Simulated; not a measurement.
Input of the run:

```
crystal:
  lattice:
    - [3.3498354016, 0.0, 0.0]
    - [0.0, 3.3498354016, 0.0]
    - [0.0, 0.0, 6.0337896572]
  atoms:
    - { symbol: Na, position: [0.5, 0.5, 0.0] }
    - { symbol: V, position: [0.5, 0.5, 0.5], spin: 1.77 }
    - { symbol: P, position: [0.0, 0.0, 0.5] }
basis:
  ecutwfc: 420
kpoints:
  mp_grid: { grid: [14, 14, 8] }
  band_path:
    path:
      - [[0.0, 0.0, 0.0], [0.0, 0.5, 0.0], [0.5, 0.5, 0.0], [0.0, 0.0, 0.0], [0.0, 0.0, 0.5], [0.0, 0.5, 0.5], [0.5, 0.5, 0.5], [0.0, 0.0, 0.5]]
      - [[0.0, 0.5, 0.0], [0.0, 0.5, 0.5]]
      - [[0.5, 0.5, 0.0], [0.5, 0.5, 0.5]]
    npoints: 14
hamiltonian:
  xc: pbe
scf:
  occupations: { method: gaussian, width: 0.1 }
  n_extra_bands: 7
output:
  forces: true
  stress: true
  eigenvalues: true
  populations: true
  dos: { projected: true, de: 0.02, nscf_kmesh: { grid: [17, 17, 10] } }
  bader: true
  write_density: true
  write_potential: true
  elf: true
  volumetric_format: npy
magnetization:
  spin_polarized: true
checkpoint:
  read: start.run
  write: ck
  compress: false
  write_wavefunctions: false
  write_every: 100000
```

Command:
```bash
dft run input.yaml --threads 1 --pin off --max-ram 2560MiB --backend cpu --events-out ev --progress --plain --runs-dir out
```

Predict the main features of the band structure and density of states. The path is Γ–X–M–Γ–Z–R–A–Z|X–R|M–A.

A metal: 3 spin-up and 2 spin-down bands cross the Fermi level along this path. The density of states at the Fermi level is about 2.2 per eV and cell (mean within 0.25 eV), or 0.73 per atom. By projected weight, the states within 0.3 eV of the Fermi level are V (70 %), P (20 %) and Na (15 %). At the Fermi level spin up gives about 1.2 and spin down about 1 states per eV, a polarisation (up − down)/(up + down) of about 0.1.

The structure is an invented one, so it need not be a known or stable phase.

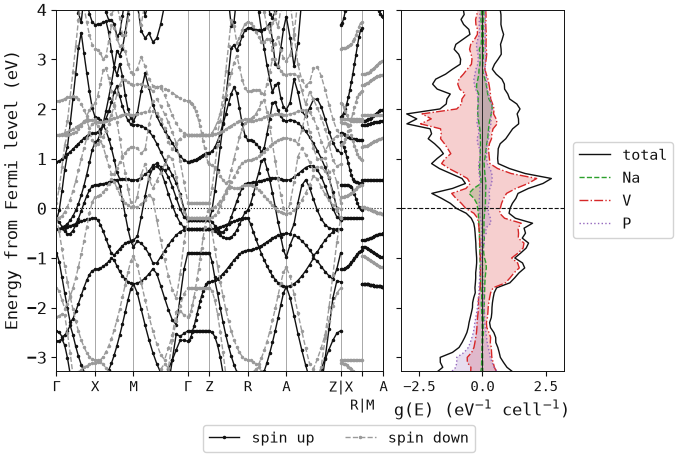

Band structure and density of states. Energies are counted from the Fermi level. The partial curves are projected on Löwdin-orthogonalised atomic shells. Spin-down states are drawn negative.

Time and hardware: the calculation behind this (3 atoms in its input, 2 SCF iterations) needed 46 s of wall time on one thread of AMD EPYC 9R14 (Zen 4), with a peak memory of 0.67 GiB. The host was shared, so the time is rough. The program was a development build.
